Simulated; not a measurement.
# Calculations on C₃H₇B

### Relaxation

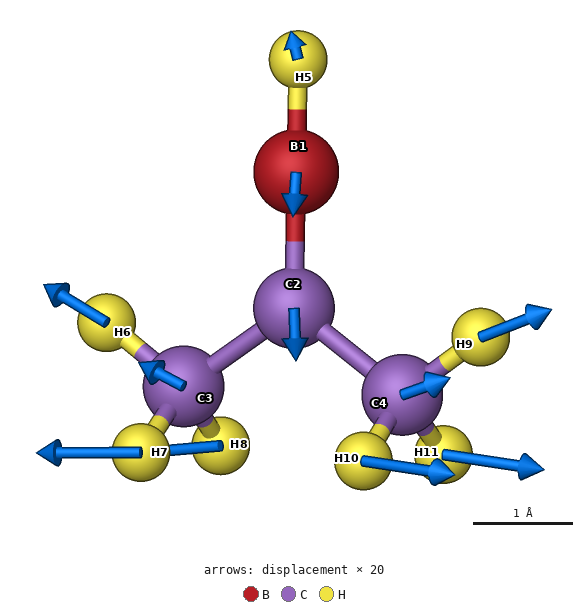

This is a relaxation of C$_{3}$H$_{7}$B. The starting structure is drawn; blue arrows show the displacements, magnified 20 times. The two geometries are superimposed by the best rigid fit.

Style: ball-and-stick. Shown at a tilt.

The run was meant to prepare an end point of a later path (torsion) calculation, from a guessed geometry; whether the relaxed structure still is that end point isn't judged here.

All numbers below come from RKS B3LYP/def2-SVP.

Input file:
```yaml
crystal:
  periodic: [false, false, false]
  atoms:
    - { symbol: B, position_ang: [-0.17221, 1.75753, 0.00285] }
    - { symbol: C, position_ang: [-0.03525, 0.37501, 0.00203] }
    - { symbol: C, position_ang: [0.16939, -0.45535, 1.25127] }
    - { symbol: C, position_ang: [-0.07852, -0.47293, -1.25189] }
    - { symbol: H, position_ang: [-0.28149, 2.89953, 0.00018] }
    - { symbol: H, position_ang: [0.20049, 0.16839, 2.14155] }
    - { symbol: H, position_ang: [1.1058, -1.01102, 1.18413] }
    - { symbol: H, position_ang: [-0.64229, -1.17611, 1.36096] }
    - { symbol: H, position_ang: [-0.22641, 0.13787, -2.1389] }
    - { symbol: H, position_ang: [0.85428, -1.02724, -1.36326] }
    - { symbol: H, position_ang: [-0.89378, -1.19567, -1.18892] }
basis:
  gaussian: { orbitals: def2-SVP }
hamiltonian:
  xc: b3lyp
relax:
  f_tol: 0.015
  max_steps: 40
```

Run as
```bash
dft run input.yaml --threads 1 --pin off --max-ram 2048MiB --backend cpu --events-out ev --progress --plain --runs-dir out
```

Question: Describe the change and its energy.

Answer: The largest moves after the best rigid fit, 0.057 Å, are those of H7 and H10. Largest moves by element: H 0.057 Å, C 0.029 Å, B 0.024 Å. Some distances before and after: B1–H5 1.147 → 1.186 Å, C3–H7 1.091 → 1.106 Å, C3–H6 1.087 → 1.101 Å, B1–C2 1.389 → 1.394 Å. Bond angles that change, for instance: C3–C2–C4 112.3° → 115.9°. After 5 geometry steps the energy has fallen by 0.063 eV. The largest force component goes from 1.1 to 0.00028 eV/Å. The run took 53 s on 1 thread of Intel(R) Xeon(R) Processor @ 2.50GHz (Skylake/Cascade Lake), with other jobs on the host, peak memory 0.18 GiB.

### Relaxation

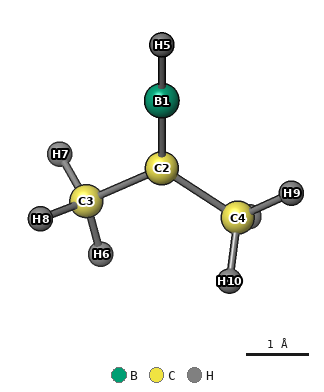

Starting structure of C$_{3}$H$_{7}$B. The picture is a ball-and-stick view, seen from a free direction.

The run was meant to prepare an end point of a later path (torsion) calculation, from a guessed geometry; whether the relaxed structure still is that end point isn't judged here.

Method: RKS B3LYP/def2-SVP.

Input file:
```yaml
crystal:
  periodic: [false, false, false]
  atoms:
    - { symbol: B, position_ang: [-0.17221, 1.75753, 0.00285] }
    - { symbol: C, position_ang: [-0.03525, 0.37501, 0.00203] }
    - { symbol: C, position_ang: [0.16939, -0.45535, 1.25127] }
    - { symbol: C, position_ang: [-0.07852, -0.47293, -1.25189] }
    - { symbol: H, position_ang: [-0.28149, 2.89953, 0.00018] }
    - { symbol: H, position_ang: [0.24554, -1.51428, 1.01571] }
    - { symbol: H, position_ang: [-0.66538, -0.31208, 1.93885] }
    - { symbol: H, position_ang: [1.08275, -0.14718, 1.7623] }
    - { symbol: H, position_ang: [-0.22641, 0.13787, -2.1389] }
    - { symbol: H, position_ang: [0.85428, -1.02724, -1.36326] }
    - { symbol: H, position_ang: [-0.89378, -1.19567, -1.18892] }
basis:
  gaussian: { orbitals: def2-SVP }
hamiltonian:
  xc: b3lyp
relax:
  f_tol: 0.015
  max_steps: 40
```

Command:
```bash
dft run input.yaml --threads 1 --pin off --max-ram 2048MiB --backend cpu --events-out ev --progress --plain --runs-dir out
```

Predict the outcome.

The atom that moves furthest after the best rigid fit is H6 (0.93 Å). Largest moves by element: H 0.93 Å, B 0.21 Å, C 0.15 Å. Some distances before and after: B1–H5 1.147 → 1.185 Å, C3–H6 1.087 → 1.106 Å, C3–H7 1.091 → 1.101 Å, B1–C2 1.389 → 1.393 Å. Among the angles between lasting bonds that change: C3–C2–C4 112.3° → 115.9°, C2–C3–H7 110.2° → 113.3°. Among other motions, groups turn about C2–C3 by about 60°. After 13 accepted moves (14 points after the start) the energy has fallen by 4.73 kcal/mol. Largest force component: 1.1 eV/Å at the start, 0.0053 eV/Å at the end. The line search rejected the trial step at point 6 of the run, counted from 0. Cost: 2 min on 1 thread of Intel(R) Xeon(R) Processor @ 2.50GHz (Skylake/Cascade Lake), on a shared host, peak memory 0.18 GiB.

The structure at the end:

```xyz
11

B    -0.3753    1.7058    0.0116
C    -0.0754    0.3450    0.0069
C     0.1350   -0.4418    1.2853
C     0.0610   -0.4399   -1.2832
H    -0.6308    2.8632    0.0129
H    -0.5874   -1.2761    1.3559
H     0.0239    0.1685    2.1949
H     1.1457   -0.8899    1.3082
H    -0.0977    0.1730   -2.1841
H     1.0674   -0.8913   -1.3628
H    -0.6676   -1.2712   -1.3155
```

After the run, drawn alike:

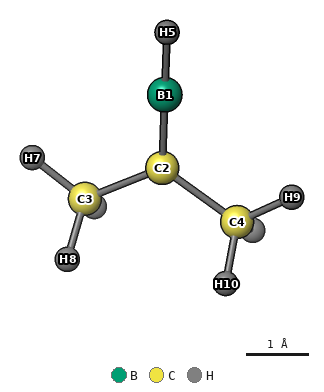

### Path

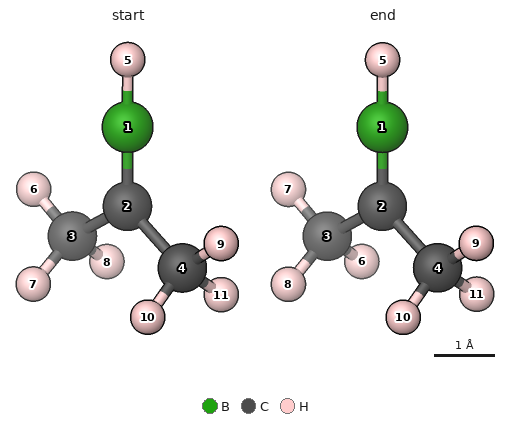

The two relaxed end points of a path for C$_{3}$H$_{7}$B. Style: ball-and-stick. Shown from a free direction.

These are results of RKS B3LYP/def2-SVP, not measurements.

Input
```yaml
crystal:
  periodic: [false, false, false]
  atoms:
    - { symbol: B, position_ang: [-0.167374, 1.734506, 0.002817] }
    - { symbol: C, position_ang: [-0.0335, 0.347448, 0.000899] }
    - { symbol: C, position_ang: [0.170686, -0.443774, 1.277843] }
    - { symbol: C, position_ang: [-0.083096, -0.46344, -1.279126] }
    - { symbol: H, position_ang: [-0.281382, 2.914539, 0.004033] }
    - { symbol: H, position_ang: [0.199676, 0.186621, 2.180203] }
    - { symbol: H, position_ang: [1.118828, -1.011784, 1.24002] }
    - { symbol: H, position_ang: [-0.640874, -1.182303, 1.415647] }
    - { symbol: H, position_ang: [-0.233112, 0.153108, -2.179056] }
    - { symbol: H, position_ang: [0.854905, -1.032114, -1.419839] }
    - { symbol: H, position_ang: [-0.904748, -1.202797, -1.24344] }
basis:
  gaussian: { orbitals: def2-SVP }
hamiltonian:
  xc: b3lyp
neb:
  order_check: false
  images: 7
  f_tol: 0.03
  max_iterations: 27
  initial_path: idpp
  final_atoms:
    - { symbol: B, position_ang: [0.08004738, 1.74038533, -0.0332454] }
    - { symbol: C, position_ang: [0.01631766, 0.3487251, -0.00428495] }
    - { symbol: C, position_ang: [0.21156407, -0.44399685, 1.27289595] }
    - { symbol: C, position_ang: [-0.25324187, -0.46617191, -1.25421501] }
    - { symbol: H, position_ang: [0.13342116, 2.92419281, -0.06050591] }
    - { symbol: H, position_ang: [-0.68100699, -1.05837424, 1.49362516] }
    - { symbol: H, position_ang: [0.40205229, 0.18938627, 2.15310118] }
    - { symbol: H, position_ang: [1.06456363, -1.1409841, 1.17521151] }
    - { symbol: H, position_ang: [-0.38590604, 0.15158154, -2.156017] }
    - { symbol: H, position_ang: [0.57896388, -1.16696651, -1.45223691] }
    - { symbol: H, position_ang: [-1.16676618, -1.07776745, -1.13432764] }
```

Launched with:
```bash
dft run input.yaml --threads 1 --pin off --max-ram 2048MiB --backend cpu --events-out ev --progress --plain --runs-dir out
```

Q: What barrier does the band find between them, and by what path?

A: The barrier is about 0.115 eV in both directions, with image 4 at the top; the ends have the same energy. The motion is a rotation about the C2–C3 bond by about 120°. No bond forms or breaks between the ends. Among the angles between lasting bonds that change up to the highest image: B1–C2–C4 122.0° → 116.1°, B1–C2–C3 122.1° → 127.4°. The band is converged. At the top, the vibrational analysis gives one imaginary mode (212i cm⁻¹), as a transition state must have.

Energies of the converged images:

```json
{"image": "0", "path (Å)": "0.00", "E (eV)": "0.000"}
{"image": "1", "path (Å)": "0.43", "E (eV)": "0.017"}
{"image": "2", "path (Å)": "0.87", "E (eV)": "0.058"}
{"image": "3", "path (Å)": "1.30", "E (eV)": "0.099"}
{"image": "4", "path (Å)": "1.73", "E (eV)": "0.115"}
{"image": "5", "path (Å)": "2.17", "E (eV)": "0.098"}
{"image": "6", "path (Å)": "2.60", "E (eV)": "0.058"}
{"image": "7", "path (Å)": "3.04", "E (eV)": "0.017"}
{"image": "8", "path (Å)": "3.47", "E (eV)": "0.000"}
```

The geometry at the top of the path:

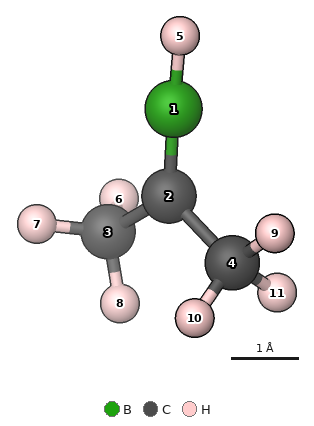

The run took 6.7 min on 1 thread of Intel(R) Xeon(R) Processor @ 2.50GHz (Skylake/Cascade Lake) (shared host), peak memory 0.18 GiB.
